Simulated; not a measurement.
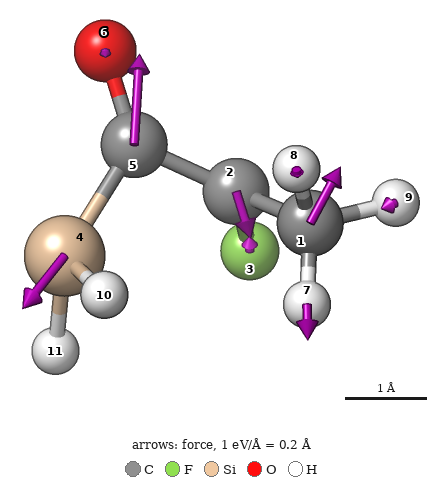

Starting geometry of C$_{3}$H$_{5}$FOSi (coarse preliminary run) with the computed forces as purple arrows. Style: ball-and-stick. Shown at a tilt.

The start comes from a force field.

All numbers below come from an electronic-structure code, RKS PBE-D4/def2-SVP.

Input file:
```yaml
crystal:
  periodic: [false, false, false]
  atoms:
    - {symbol: C, position_ang: [-1.334000, -0.292600, -0.112300]}
    - {symbol: C, position_ang: [-0.309900, 0.540800, 0.575800]}
    - {symbol: F, position_ang: [-0.155300, 0.235900, 1.923900]}
    - {symbol: Si, position_ang: [1.743600, -0.302700, -0.402400]}
    - {symbol: C, position_ang: [0.785100, 1.110300, -0.122000]}
    - {symbol: O, position_ang: [0.980500, 2.293900, -0.408600]}
    - {symbol: H, position_ang: [-1.180500, -1.322800, -0.041000]}
    - {symbol: H, position_ang: [-1.429700, 0.047400, -1.186400]}
    - {symbol: H, position_ang: [-2.340100, -0.017900, 0.395800]}
    - {symbol: H, position_ang: [1.107000, -1.261600, -1.377600]}
    - {symbol: H, position_ang: [2.198700, -1.087700, 0.775300]}
basis:
  gaussian: {orbitals: def2-SVP}
hamiltonian: {xc: pbe, dispersion: d4}
relax: {f_tol: 0.03, max_steps: 200}
```

Launched with:
```bash
dft run in.yaml --threads 4 --pin off --events-out ev --progress --plain --max-ram 10444MiB
```

Question: Is this structure relaxed? If not, where do the atoms go?

Answer: It isn't relaxed: the largest force vector, on C5, is 6.14 eV/Å. The final displacements have little in common with the starting forces (cosine between the two patterns 0.12). The largest move after the best rigid fit is that of H10, 0.92 Å. Largest moves by element: H 0.92 Å, O 0.55 Å, C 0.54 Å, F 0.37 Å, Si 0.26 Å. Near-neighbour distances that change, for instance: C2–Si4 2.426 → 1.999 Å, Si4–C5 1.730 → 1.920 Å, C2–C5 1.418 → 1.512 Å, C1–H7 1.044 → 1.109 Å. Among the angles between lasting bonds that change: C2–C5–Si4 100.3° → 70.1°, Si4–C5–O6 131.2° → 142.9°, C5–Si4–H11 118.2° → 126.2°. Over 15 accepted moves (16 points after the start) the energy falls by 1.766 eV. Largest force component: 6.1 eV/Å at the start, 0.015 eV/Å at the end. The line search rejected the trial step at point 11 of the run, counted from 0. Cost: 26 s on 4 threads of Arm Neoverse V1, with other jobs on the host.
